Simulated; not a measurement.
# NbN/ZnO/TaC, plane by plane

A film of ZnO between NbN and TaC, with empty space beyond the electrodes. The atoms were relaxed with PBE.

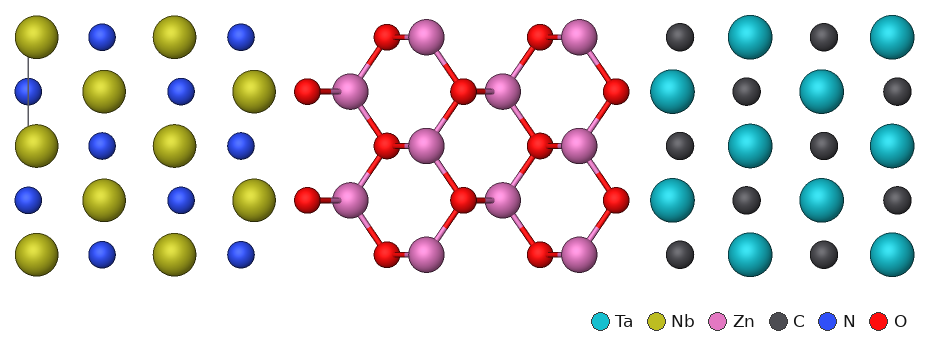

ZnO has the zinc-blende structure here. Left to right the picture shows four planes of NbN, nine planes that each hold Zn or O, and four planes of TaC. From its first to its last plane the ZnO film measures 9.30 Å. On both sides the electrode's nearest plane stands 1.80 Å away. To share one net in the plane, the materials are stretched (+) or compressed (−) along the interface: NbN by +4.8 % and TaC by +3.4 %.

```
plane         atoms  distance to the next (Å)
    1  1 N and 1 Nb                      2.13
    2  1 N and 1 Nb                      2.25
    3  1 N and 1 Nb                      2.10
    4  1 N and 1 Nb                      1.80
    5           1 O                      1.29
    6          1 Zn                      1.10
    7           1 O                      1.19
    8          1 Zn                      1.12
    9           1 O                      1.18
   10          1 Zn                      1.13
   11           1 O                      1.18
   12          1 Zn                      1.11
   13           1 O                      1.81
   14  1 C and 1 Ta                      2.17
   15  1 C and 1 Ta                      2.24
   16  1 C and 1 Ta                      2.17
   17  1 C and 1 Ta
```

The run (relaxation of atoms, PBE, Ta4Nb4Zn4C4N4O5, 25 atoms, k-mesh 8×8×1, cutoff 420 eV) took 3.9 min on 8 threads of Arm Neoverse N1, shared host.
